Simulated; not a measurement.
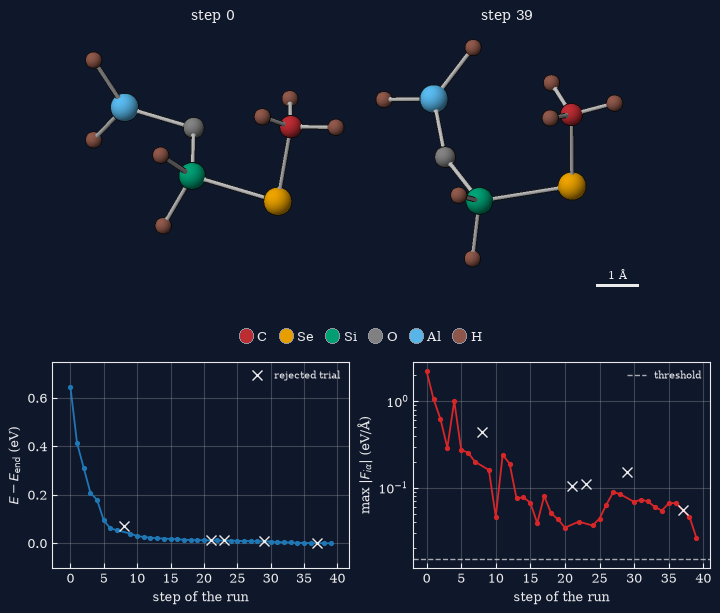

First and last geometry of a relaxation of CH$_{7}$AlOSeSi, with the history of the run. Style: ball-and-stick. Shown at a tilt.

The run was meant to prepare an end point of a later path (torsion) calculation, from a guessed geometry; whether the relaxed structure still is that end point isn't judged here.

All numbers below come from RKS PBE0-D4/def2-SVP. Set-up: no spin polarisation; force threshold 0.015 eV/Å; at most 40 steps.

Read the history and describe the run.

Answer. The relaxation stopped without meeting its thresholds, so the last structure isn't shown to be converged. It used up its limit of 40 steps. The largest move after the best rigid fit is that of an H atom, 2.16 Å. By element the largest moves are H 2.16 Å, O 1.35 Å, Si 0.69 Å, Se 0.59 Å, C 0.49 Å, Al 0.42 Å. Among the contacts that change: Al–O 1.806 → 1.704 Å, C–H 1.168 → 1.098 Å, C–H 1.071 → 1.098 Å, Al–H 1.608 → 1.584 Å. Among the angles between lasting bonds that change: Si–O–Al 110.6° → 157.5°, C–Se–Si 90.2° → 97.0°, H–C–H 114.6° → 110.4°. Among other motions, groups turn about O–Si by about 160°, Al–O by about 110°. The energy falls by 0.646 eV in 34 accepted moves (39 points after the start). Largest force component: 2.2 eV/Å at the start, 0.026 eV/Å at the end. The line search rejected the trial steps at points 8, 21, 23, 29, 37 of the run, counted from 0.

Timing: the PBE0-D4/def2-SVP relaxation behind this (12 atoms in its input) lasted 2.7 min of wall time on 2 threads of Intel Xeon at 2.6 GHz (Ice Lake), with a peak memory of 0.38 GiB. Launch command: `dft run input.yaml --threads 2 --pin off --max-ram 3072MiB --backend cpu --events-out ev --progress --plain --runs-dir out`. The host was shared with other jobs. The program was a development build.
